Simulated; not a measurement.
Run report: Sr₈CaTi₆O₂₄, geometry relaxation (part 1 of 2)

Sr₈CaTi₆O₂₄ (defect cell, 39 atoms in the cell), computed with DFT, PBEsol, PAW, plane waves.

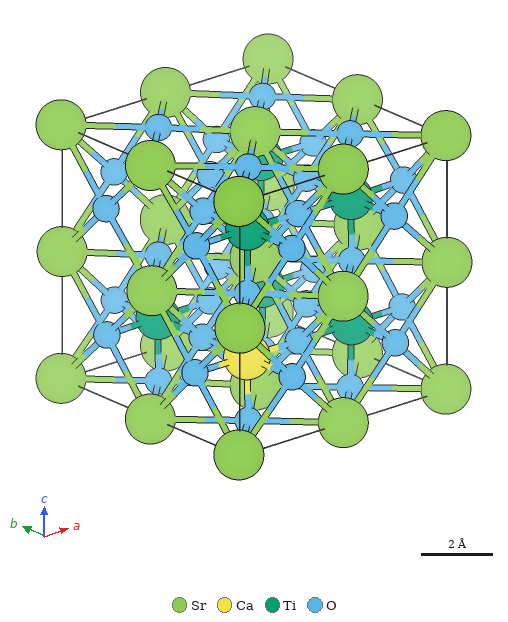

*The input geometry (ball-and-stick view of the cell of the calculation, seen at an oblique angle). An atom can appear more than once, as a periodic image.*

**Key numbers**

```tsv
quantity	value
outcome	converged
electrons treated	306
free energy	−58085.1163 eV
Fermi energy	9.140 eV
largest force (length of the vector) at the end	0.032 eV/Å
hardware	1 × NVIDIA H100 80GB HBM3, 4 threads of AMD EPYC, 65 GiB of memory available, shared host
wall time	2 min (CPU time 2.7 min)
peak memory	1.2 GiB
```

**Notes**

The k-point mesh is coarse for a cell of this size, so the results may not be converged.

**Input**
```yaml
crystal:
  lattice:
    - [7.782821, 0.000000, 0.000000]
    - [0.000000, 7.782821, 0.000000]
    - [0.000000, 0.000000, 7.782821]
  atoms:
    - { symbol: Sr, position: [0.996029, 0.001490, 0.004053] }
    - { symbol: Sr, position: [0.998527, 0.998333, 0.504513] }
    - { symbol: Sr, position: [0.997385, 0.500513, 0.994500] }
    - { symbol: Sr, position: [0.000244, 0.495643, 0.501312] }
    - { symbol: Sr, position: [0.501702, 0.002728, 0.999800] }
    - { symbol: Sr, position: [0.495626, 0.997170, 0.501586] }
    - { symbol: Sr, position: [0.501279, 0.498509, 0.997969] }
    - { symbol: Sr, position: [0.502523, 0.501533, 0.499700] }
    - { symbol: Ca, position: [0.250287, 0.252463, 0.250044] }
    - { symbol: Ti, position: [0.252279, 0.251474, 0.755574] }
    - { symbol: Ti, position: [0.249641, 0.752291, 0.252478] }
    - { symbol: Ti, position: [0.751268, 0.246726, 0.254133] }
    - { symbol: Ti, position: [0.750084, 0.250062, 0.747197] }
    - { symbol: Ti, position: [0.749890, 0.746042, 0.251360] }
    - { symbol: Ti, position: [0.745925, 0.751036, 0.751281] }
    - { symbol: O, position: [0.250929, 0.245750, 0.999718] }
    - { symbol: O, position: [0.251173, 0.251070, 0.498688] }
    - { symbol: O, position: [0.251161, 0.750894, 0.002927] }
    - { symbol: O, position: [0.248246, 0.747914, 0.500918] }
    - { symbol: O, position: [0.749216, 0.252768, 0.998923] }
    - { symbol: O, position: [0.754735, 0.250056, 0.498247] }
    - { symbol: O, position: [0.749083, 0.745633, 0.997779] }
    - { symbol: O, position: [0.748812, 0.751335, 0.503015] }
    - { symbol: O, position: [0.997906, 0.250273, 0.252408] }
    - { symbol: O, position: [0.002034, 0.246696, 0.753055] }
    - { symbol: O, position: [0.003571, 0.752402, 0.248623] }
    - { symbol: O, position: [0.996164, 0.748683, 0.749756] }
    - { symbol: O, position: [0.498109, 0.251323, 0.247794] }
    - { symbol: O, position: [0.501172, 0.254818, 0.748389] }
    - { symbol: O, position: [0.500800, 0.750945, 0.253999] }
    - { symbol: O, position: [0.501450, 0.750696, 0.751687] }
    - { symbol: O, position: [0.251046, 0.998478, 0.246976] }
    - { symbol: O, position: [0.253611, 0.002896, 0.750977] }
    - { symbol: O, position: [0.247653, 0.500775, 0.252346] }
    - { symbol: O, position: [0.251552, 0.500006, 0.748364] }
    - { symbol: O, position: [0.754140, 0.003516, 0.248979] }
    - { symbol: O, position: [0.746077, 0.000939, 0.751735] }
    - { symbol: O, position: [0.753341, 0.502367, 0.251907] }
    - { symbol: O, position: [0.751070, 0.498709, 0.749615] }
  symmetry: { detect: false }
kpoints:
  mp_grid: { grid: [1, 1, 1], shift: [0.25, 0.25, 0.25] }
hamiltonian:
  xc: pbesol
scf:
  occupations: { method: fermi_dirac, width: 0.01 }
relax:
  f_tol: 0.03
  max_steps: 80
  escape_saddle: false
  adjacent_minimum: "off"
output:
  forces: true
  eigenvalues: true
  populations: true
```

Command:
```bash
dft run in.yaml --threads 4 --pin off --max-ram 61750MiB --runs-dir r --events-out ev --progress --plain --backend cuda --devices 0, --max-vram 37GiB
```

**The program's output**
```
Pseudopotentials: kind: paw
Functional definition: PBEsol
  exchange = pbesol_x
  correlation = pbesol_c
Crystal: 39 atoms, lattice volume = 471.423 Å³
Basis set: ecut = 420 eV, 9171 PW (Γ), exchange–correlation on 108×108×108 points (8 copies of the dense FFT grid, shifted against one another)
Bands: 192, of which v1, the nominal top of the filled ones, is band 153 counted from 1 (152 counted from 0)
Symmetry: 1 space group operations
k-points: 1
Non-local potential: Sr, projectors of the file, l = 0: 3, l = 1: 2, l = 2: 2
Non-local potential: Ca, projectors of the file, l = 0: 3, l = 1: 2, l = 2: 2
Non-local potential: Ti, projectors of the file, l = 0: 3, l = 1: 2, l = 2: 3, l = 3: 1
Non-local potential: O, projectors of the file, l = 0: 2, l = 1: 2, l = 2: 1
PAW form: soft (Blöchl's): semilocal exchange-correlation on the pseudo side does not see the compensation charge
PAW frozen core: Sr, regenerated for the run's functional, and the local potential with it (the file was generated under x = pbe(κ = 0.804, μ = 0.2195149727645171), c = pbe(β = 0.06672455060314922))
PAW frozen core: Ca, regenerated for the run's functional, and the local potential with it (the file was generated under x = pbe(κ = 0.804, μ = 0.2195149727645171), c = pbe(β = 0.06672455060314922))
PAW frozen core: Ti, regenerated for the run's functional, and the local potential with it (the file was generated under x = pbe(κ = 0.804, μ = 0.2195149727645171), c = pbe(β = 0.06672455060314922))
PAW frozen core: O, regenerated for the run's functional, and the local potential with it (the file was generated under x = pbe(κ = 0.804, μ = 0.2195149727645171), c = pbe(β = 0.06672455060314922))
PAW one-centre angular grid: Sr, 110 points (default); XC on 64 Gauss nodes
PAW one-centre angular grid: Ca, 110 points (default); XC on 64 Gauss nodes
PAW one-centre angular grid: Ti, 590 points (default); XC on 64 Gauss nodes
PAW one-centre angular grid: O, 110 points (default); XC on 64 Gauss nodes
Initial density: superposition of atomic densities (neutral atoms: chi_scale 0, normalization atom), corrected by the library's trained network
Initial wavefunctions: pseudopotential atomic-orbital guess
Functional: x = pbesol(κ = 0.804, μ = 0.12345679012345678), c = pbesol(β = 0.046)
SCF iter   1: F=—  HF=-58078.520570 eV  |F-HF|=—  |Δ(HF+E_count)|=         —  Δρ=3.29e-2  dr2=6.46e0  ethr=1.77e-3  ⟨swp⟩=6.0  Hψ=851  notcnv=0  defer=12
preconditioner: auto → Resta (q_TF=auto, 2.539 Å⁻¹)  ε∞=5.5  [insulator: Δε(μ)=0.189 eV  Ē_g=12.505 eV  σ=0.010 eV  W_gap=1.00  n_scr=122 (ndim 8)  ℏωp=26.5 eV  f_vac=0.001  D(μ)=0.04/eV (n_scr^D=0)  ε∞_Penn≈5.5]
SCF iter   2: F=—  HF=-58078.323295 eV  |F-HF|=—  |Δ(HF+E_count)|=   1.97e-1  Δρ=6.88e-2  dr2=4.45e1  ethr=1.77e-3  ⟨swp⟩=2.0  Hψ=228  notcnv=0  defer=29  recentre
SCF iter   3: F=—  HF=-58078.143487 eV  |F-HF|=—  |Δ(HF+E_count)|=   1.80e-1  Δρ=2.54e-2  dr2=4.44e0  ethr=1.77e-3  ⟨swp⟩=2.0  Hψ=167  notcnv=0  defer=29
SCF iter   4: F=—  HF=-58077.759547 eV  |F-HF|=—  |Δ(HF+E_count)|=   3.84e-1  Δρ=1.39e-2  dr2=1.06e0  ethr=1.45e-3  ⟨swp⟩=2.0  Hψ=222  notcnv=0  defer=31
SCF iter   5: F=—  HF=-58077.719696 eV  |F-HF|=—  |Δ(HF+E_count)|=   3.99e-2  Δρ=5.30e-3  dr2=1.69e-1  ethr=3.48e-4  ⟨swp⟩=1.0  Hψ=161  notcnv=0  defer=31
SCF iter   6: F=—  HF=-58077.721943 eV  |F-HF|=—  |Δ(HF+E_count)|=   2.25e-3  Δρ=1.72e-2  dr2=1.98e0  ethr=5.54e-5  ⟨swp⟩=2.0  Hψ=268  notcnv=0  defer=31  recentre
SCF iter   7: F=—  HF=-58077.706391 eV  |F-HF|=—  |Δ(HF+E_count)|=   1.56e-2  Δρ=3.76e-3  dr2=9.65e-2  ethr=5.54e-5  ⟨swp⟩=2.0  Hψ=163  notcnv=0  defer=31
SCF iter   8: F=—  HF=-58077.704437 eV  |F-HF|=—  |Δ(HF+E_count)|=   1.95e-3  Δρ=1.91e-3  dr2=2.39e-2  ethr=3.15e-5  ⟨swp⟩=1.0  Hψ=161  notcnv=0  defer=31
SCF iter   9: F=—  HF=-58077.703659 eV  |F-HF|=—  |Δ(HF+E_count)|=   7.78e-4  Δρ=1.17e-3  dr2=8.34e-3  ethr=7.82e-6  ⟨swp⟩=1.0  Hψ=161  notcnv=0  defer=31
SCF iter  10: F=—  HF=-58077.704161 eV  |F-HF|=—  |Δ(HF+E_count)|=   5.02e-4  Δρ=5.76e-4  dr2=1.90e-3  ethr=2.72e-6  ⟨swp⟩=1.0  Hψ=192  notcnv=0  defer=31
SCF iter  11: F=—  HF=-58077.704126 eV  |F-HF|=—  |Δ(HF+E_count)|=   3.48e-5  Δρ=2.74e-4  dr2=2.85e-4  ethr=6.19e-7  ⟨swp⟩=1.0  Hψ=161  notcnv=0  defer=31
SCF iter  12: F=—  HF=-58077.704113 eV  |F-HF|=—  |Δ(HF+E_count)|=   1.28e-5  Δρ=2.04e-4  dr2=2.64e-4  ethr=9.30e-8  ⟨swp⟩=1.0  Hψ=161  notcnv=0  defer=31
SCF iter  13: F=—  HF=-58077.704109 eV  |F-HF|=—  |Δ(HF+E_count)|=   3.72e-6  Δρ=1.19e-4  dr2=1.02e-4  ethr=8.63e-8  ⟨swp⟩=1.0  Hψ=161  notcnv=0  defer=31
SCF iter  14: F=-58077.704087 eV  HF=-58077.704107 eV  |F-HF|=2.05e-5  |Δ(HF+E_count)|=   1.85e-6  Δρ=5.46e-5  dr2=2.19e-5  ethr=7.35e-9  ⟨swp⟩=16.0  Hψ=1028  notcnv=0
SCF 1 converged in 14 iterations: F = -58077.704087 eV  dr2 = 2.19e-5
  greatest PAW one-centre occupation: 0.999 electrons in one spin orbital (limit 2), on the Ti atom at site 10 (counted from 0), in its partial waves of l = 0
relax step   1: F+E_penalty+E_count = -58077.70408695 eV  Δ(F+E_penalty+E_count) = +0.000e0 eV  max|allowed force component| = 5.570e0 eV/Å  Δτ_max = 0.0000 Å  (14 SCF iters, dr2 threshold 2.25e-5 eV, accepted)
Initial density: handed on by an earlier stage of this run
Initial wavefunctions: those handed on with the density
SCF iter   1: F=—  HF=-58088.212672 eV  |F-HF|=—  |Δ(HF+E_count)|=         —  Δρ=7.69e-2  dr2=7.30e1  ethr=3.10e-3  ⟨swp⟩=6.0  Hψ=450  notcnv=0  defer=27
preconditioner: auto → Resta (q_TF=auto, 2.539 Å⁻¹)  ε∞=5.2  [insulator: Δε(μ)=0.088 eV  Ē_g=12.940 eV  σ=0.010 eV  W_gap=0.98  n_scr=122 (ndim 8)  ℏωp=26.5 eV  f_vac=0.002  D(μ)=4.87/eV (n_scr^D=18)  ε∞_Penn≈5.2]
SCF iter   2: F=—  HF=-58082.275506 eV  |F-HF|=—  |Δ(HF+E_count)|=    5.94e0  Δρ=6.35e-2  dr2=2.41e1  ethr=3.10e-3  ⟨swp⟩=3.0  Hψ=337  notcnv=0  defer=31
SCF iter   3: F=—  HF=-58080.516932 eV  |F-HF|=—  |Δ(HF+E_count)|=    1.76e0  Δρ=3.15e-2  dr2=1.25e1  ethr=3.10e-3  ⟨swp⟩=2.0  Hψ=262  notcnv=0  defer=31
SCF iter   4: F=—  HF=-58080.323709 eV  |F-HF|=—  |Δ(HF+E_count)|=   1.93e-1  Δρ=3.24e-2  dr2=7.79e0  ethr=3.10e-3  ⟨swp⟩=2.0  Hψ=165  notcnv=0  defer=31
relax step   2: F+E_penalty+E_count = -58079.95718978 eV  Δ(F+E_penalty+E_count) = -2.253e0 eV  max|allowed force component| = 1.714e0 eV/Å  Δτ_max = 0.1951 Å  (15 SCF iters, dr2 threshold 1.00e-4 eV, accepted)
[... from here on the SCF iterations and repeated set-up lines of each step are left out, up to the last step ...]
relax step   3: F+E_penalty+E_count = -58080.26486788 eV  Δ(F+E_penalty+E_count) = -3.077e-1 eV  max|allowed force component| = 6.084e-1 eV/Å  Δτ_max = 0.2000 Å  (15 SCF iters, dr2 threshold 1.00e-4 eV, accepted)
relax step   4: F+E_penalty+E_count = -58080.46019503 eV  Δ(F+E_penalty+E_count) = -1.953e-1 eV  max|allowed force component| = 5.101e-1 eV/Å  Δτ_max = 0.2000 Å  (14 SCF iters, dr2 threshold 3.50e-5 eV, accepted)
relax step   5: F+E_penalty+E_count = -58080.62667986 eV  Δ(F+E_penalty+E_count) = -1.665e-1 eV  max|allowed force component| = 5.605e-1 eV/Å  Δτ_max = 0.1957 Å  (11 SCF iters, dr2 threshold 3.28e-5 eV, accepted)
relax step   6: F+E_penalty+E_count = -58080.91468323 eV  Δ(F+E_penalty+E_count) = -2.880e-1 eV  max|allowed force component| = 3.332e-1 eV/Å  Δτ_max = 0.2000 Å  (11 SCF iters, dr2 threshold 1.00e-4 eV, accepted)
relax step   7: F+E_penalty+E_count = -58080.97582016 eV  Δ(F+E_penalty+E_count) = -6.114e-2 eV  max|allowed force component| = 3.068e-1 eV/Å  Δτ_max = 0.0820 Å  (10 SCF iters, dr2 threshold 3.93e-5 eV, accepted)
relax step   8: F+E_penalty+E_count = -58080.96743363 eV  Δ(F+E_penalty+E_count) = +8.387e-3 eV  max|allowed force component| = 7.571e-1 eV/Å  Δτ_max = 0.1968 Å  (11 SCF iters, dr2 threshold 3.33e-5 eV, rejected (line search))
relax step   9: F+E_penalty+E_count = -58081.04285307 eV  Δ(F+E_penalty+E_count) = -6.703e-2 eV  max|allowed force component| = 4.002e-1 eV/Å  Δτ_max = 0.0964 Å  (14 SCF iters, accepted)
relax step  10: F+E_penalty+E_count = -58081.13119753 eV  Δ(F+E_penalty+E_count) = -8.834e-2 eV  max|allowed force component| = 6.648e-1 eV/Å  Δτ_max = 0.0951 Å  (10 SCF iters, dr2 threshold 1.00e-4 eV, accepted)
relax step  11: F+E_penalty+E_count = -58081.47967978 eV  Δ(F+E_penalty+E_count) = -3.485e-1 eV  max|allowed force component| = 1.547e0 eV/Å  Δτ_max = 0.1459 Å  (12 SCF iters, dr2 threshold 1.00e-4 eV, accepted)
relax step  12: F+E_penalty+E_count = -58082.03918821 eV  Δ(F+E_penalty+E_count) = -5.595e-1 eV  max|allowed force component| = 6.919e-1 eV/Å  Δτ_max = 0.1947 Å  (11 SCF iters, dr2 threshold 1.00e-4 eV, accepted)
relax step  13: F+E_penalty+E_count = -58082.14695967 eV  Δ(F+E_penalty+E_count) = -1.078e-1 eV  max|allowed force component| = 1.368e0 eV/Å  Δτ_max = 0.1947 Å  (11 SCF iters, dr2 threshold 9.57e-5 eV, accepted)
relax step  14: F+E_penalty+E_count = -58082.36885706 eV  Δ(F+E_penalty+E_count) = -2.219e-1 eV  max|allowed force component| = 7.040e-1 eV/Å  Δτ_max = 0.2000 Å  (11 SCF iters, dr2 threshold 1.00e-4 eV, accepted)
relax step  15: F+E_penalty+E_count = -58082.46967688 eV  Δ(F+E_penalty+E_count) = -1.008e-1 eV  max|allowed force component| = 5.412e-1 eV/Å  Δτ_max = 0.1805 Å  (9 SCF iters, dr2 threshold 1.00e-4 eV, accepted)
relax step  16: F+E_penalty+E_count = -58082.60392864 eV  Δ(F+E_penalty+E_count) = -1.343e-1 eV  max|allowed force component| = 5.434e-1 eV/Å  Δτ_max = 0.1703 Å  (8 SCF iters, dr2 threshold 7.76e-5 eV, accepted)
relax step  17: F+E_penalty+E_count = -58082.77716162 eV  Δ(F+E_penalty+E_count) = -1.732e-1 eV  max|allowed force component| = 4.599e-1 eV/Å  Δτ_max = 0.1956 Å  (10 SCF iters, dr2 threshold 1.00e-4 eV, accepted)
relax step  18: F+E_penalty+E_count = -58082.87454405 eV  Δ(F+E_penalty+E_count) = -9.738e-2 eV  max|allowed force component| = 3.545e-1 eV/Å  Δτ_max = 0.1944 Å  (10 SCF iters, dr2 threshold 1.00e-4 eV, accepted)
relax step  19: F+E_penalty+E_count = -58082.91583733 eV  Δ(F+E_penalty+E_count) = -4.129e-2 eV  max|allowed force component| = 4.697e-1 eV/Å  Δτ_max = 0.0536 Å  (8 SCF iters, dr2 threshold 7.47e-5 eV, accepted)
relax step  20: F+E_penalty+E_count = -58083.11551053 eV  Δ(F+E_penalty+E_count) = -1.997e-1 eV  max|allowed force component| = 9.673e-1 eV/Å  Δτ_max = 0.1614 Å  (16 SCF iters, dr2 threshold 1.00e-4 eV, accepted)
relax step  21: F+E_penalty+E_count = -58083.37619559 eV  Δ(F+E_penalty+E_count) = -2.607e-1 eV  max|allowed force component| = 1.009e0 eV/Å  Δτ_max = 0.1420 Å  (12 SCF iters, dr2 threshold 1.00e-4 eV, accepted)
relax step  22: F+E_penalty+E_count = -58082.68933920 eV  Δ(F+E_penalty+E_count) = +6.869e-1 eV  max|allowed force component| = 8.624e0 eV/Å  Δτ_max = 0.1927 Å  (13 SCF iters, dr2 threshold 1.00e-4 eV, rejected (line search))
relax step  23: F+E_penalty+E_count = -58083.57060034 eV  Δ(F+E_penalty+E_count) = -1.944e-1 eV  max|allowed force component| = 9.523e-1 eV/Å  Δτ_max = 0.0964 Å  (16 SCF iters, accepted)
relax step  24: F+E_penalty+E_count = -58083.64992673 eV  Δ(F+E_penalty+E_count) = -7.933e-2 eV  max|allowed force component| = 5.251e-1 eV/Å  Δτ_max = 0.0974 Å  (10 SCF iters, dr2 threshold 1.00e-4 eV, accepted)
relax step  25: F+E_penalty+E_count = -58083.72892037 eV  Δ(F+E_penalty+E_count) = -7.899e-2 eV  max|allowed force component| = 2.403e-1 eV/Å  Δτ_max = 0.1500 Å  (8 SCF iters, dr2 threshold 8.39e-5 eV, accepted)
relax step  26: F+E_penalty+E_count = -58083.78116030 eV  Δ(F+E_penalty+E_count) = -5.224e-2 eV  max|allowed force component| = 7.196e-1 eV/Å  Δτ_max = 0.1676 Å  (8 SCF iters, dr2 threshold 1.21e-5 eV, accepted)
relax step  27: F+E_penalty+E_count = -58083.87185641 eV  Δ(F+E_penalty+E_count) = -9.070e-2 eV  max|allowed force component| = 7.849e-1 eV/Å  Δτ_max = 0.2000 Å  (7 SCF iters, dr2 threshold 1.00e-4 eV, accepted)
relax step  28: F+E_penalty+E_count = -58083.99555930 eV  Δ(F+E_penalty+E_count) = -1.237e-1 eV  max|allowed force component| = 1.517e0 eV/Å  Δτ_max = 0.1959 Å  (10 SCF iters, dr2 threshold 1.00e-4 eV, accepted)
relax step  29: F+E_penalty+E_count = -58084.23661518 eV  Δ(F+E_penalty+E_count) = -2.411e-1 eV  max|allowed force component| = 2.030e0 eV/Å  Δτ_max = 0.1951 Å  (15 SCF iters, dr2 threshold 1.00e-4 eV, accepted)
relax step  30: F+E_penalty+E_count = -58084.63643514 eV  Δ(F+E_penalty+E_count) = -3.998e-1 eV  max|allowed force component| = 2.142e0 eV/Å  Δτ_max = 0.1973 Å  (14 SCF iters, dr2 threshold 1.00e-4 eV, accepted)
relax step  31: F+E_penalty+E_count = -58084.72687320 eV  Δ(F+E_penalty+E_count) = -9.044e-2 eV  max|allowed force component| = 1.874e0 eV/Å  Δτ_max = 0.1937 Å  (11 SCF iters, dr2 threshold 1.00e-4 eV, accepted)
relax step  32: F+E_penalty+E_count = -58084.87940122 eV  Δ(F+E_penalty+E_count) = -1.525e-1 eV  max|allowed force component| = 1.163e0 eV/Å  Δτ_max = 0.1375 Å  (14 SCF iters, dr2 threshold 1.00e-4 eV, accepted)
relax step  33: F+E_penalty+E_count = -58084.90010915 eV  Δ(F+E_penalty+E_count) = -2.071e-2 eV  max|allowed force component| = 7.686e-1 eV/Å  Δτ_max = 0.2000 Å  (10 SCF iters, dr2 threshold 1.00e-4 eV, accepted)
relax step  34: F+E_penalty+E_count = -58084.97665088 eV  Δ(F+E_penalty+E_count) = -7.654e-2 eV  max|allowed force component| = 3.349e-1 eV/Å  Δτ_max = 0.1536 Å  (10 SCF iters, dr2 threshold 1.00e-4 eV, accepted)
relax step  35: F+E_penalty+E_count = -58085.01707237 eV  Δ(F+E_penalty+E_count) = -4.042e-2 eV  max|allowed force component| = 2.475e-1 eV/Å  Δτ_max = 0.0733 Å  (11 SCF iters, dr2 threshold 2.13e-5 eV, accepted)
relax step  36: F+E_penalty+E_count = -58085.01137609 eV  Δ(F+E_penalty+E_count) = +5.696e-3 eV  max|allowed force component| = 1.842e-1 eV/Å  Δτ_max = 0.1178 Å  (10 SCF iters, dr2 threshold 1.16e-5 eV, rejected (line search))
relax step  37: F+E_penalty+E_count = -58085.02221169 eV  Δ(F+E_penalty+E_count) = -5.139e-3 eV  max|allowed force component| = 4.511e-2 eV/Å  Δτ_max = 0.0527 Å  (12 SCF iters, accepted)
relax step  38: F+E_penalty+E_count = -58085.02328844 eV  Δ(F+E_penalty+E_count) = -1.077e-3 eV  max|allowed force component| = 6.526e-2 eV/Å  Δτ_max = 0.0711 Å  (11 SCF iters, accepted)
relax step  39: F+E_penalty+E_count = -58085.02460256 eV  Δ(F+E_penalty+E_count) = -1.314e-3 eV  max|allowed force component| = 7.188e-2 eV/Å  Δτ_max = 0.0349 Å  (11 SCF iters, accepted)
relax step  40: F+E_penalty+E_count = -58085.02590672 eV  Δ(F+E_penalty+E_count) = -1.304e-3 eV  max|allowed force component| = 6.248e-2 eV/Å  Δτ_max = 0.0213 Å  (9 SCF iters, dr2 threshold 5.17e-6 eV, accepted)
relax step  41: F+E_penalty+E_count = -58085.02718006 eV  Δ(F+E_penalty+E_count) = -1.273e-3 eV  max|allowed force component| = 5.591e-2 eV/Å  Δτ_max = 0.0536 Å  (10 SCF iters, dr2 threshold 2.95e-6 eV, accepted)
relax step  42: F+E_penalty+E_count = -58085.02816671 eV  Δ(F+E_penalty+E_count) = -9.866e-4 eV  max|allowed force component| = 1.354e-1 eV/Å  Δτ_max = 0.0770 Å  (10 SCF iters, dr2 threshold 2.36e-6 eV, accepted)
relax step  43: F+E_penalty+E_count = -58085.02982361 eV  Δ(F+E_penalty+E_count) = -1.657e-3 eV  max|allowed force component| = 9.870e-2 eV/Å  Δτ_max = 0.0112 Å  (8 SCF iters, dr2 threshold 1.47e-5 eV, accepted)
relax step  44: F+E_penalty+E_count = -58085.02103234 eV  Δ(F+E_penalty+E_count) = +8.791e-3 eV  max|allowed force component| = 2.889e-1 eV/Å  Δτ_max = 0.1236 Å  (11 SCF iters, dr2 threshold 5.18e-6 eV, rejected (line search))
relax step  45: F+E_penalty+E_count = -58085.03394073 eV  Δ(F+E_penalty+E_count) = -4.117e-3 eV  max|allowed force component| = 8.293e-2 eV/Å  Δτ_max = 0.0602 Å  (12 SCF iters, accepted)
relax step  46: F+E_penalty+E_count = -58085.02527765 eV  Δ(F+E_penalty+E_count) = +8.663e-3 eV  max|allowed force component| = 1.568e-1 eV/Å  Δτ_max = 0.0975 Å  (11 SCF iters, dr2 threshold 3.65e-6 eV, rejected (line search))
relax step  47: F+E_penalty+E_count = -58085.03595925 eV  Δ(F+E_penalty+E_count) = -2.019e-3 eV  max|allowed force component| = 7.378e-2 eV/Å  Δτ_max = 0.0351 Å  (12 SCF iters, accepted)
relax step  48: F+E_penalty+E_count = -58085.03625489 eV  Δ(F+E_penalty+E_count) = -2.956e-4 eV  max|allowed force component| = 8.964e-2 eV/Å  Δτ_max = 0.0487 Å  (10 SCF iters, dr2 threshold 3.84e-6 eV, accepted)
relax step  49: F+E_penalty+E_count = -58085.03764924 eV  Δ(F+E_penalty+E_count) = -1.394e-3 eV  max|allowed force component| = 6.505e-2 eV/Å  Δτ_max = 0.0173 Å  (8 SCF iters, dr2 threshold 6.36e-6 eV, accepted)
relax step  50: F+E_penalty+E_count = -58085.02297704 eV  Δ(F+E_penalty+E_count) = +1.467e-2 eV  max|allowed force component| = 1.752e-1 eV/Å  Δτ_max = 0.1125 Å  (11 SCF iters, dr2 threshold 2.23e-6 eV, rejected (line search))
```
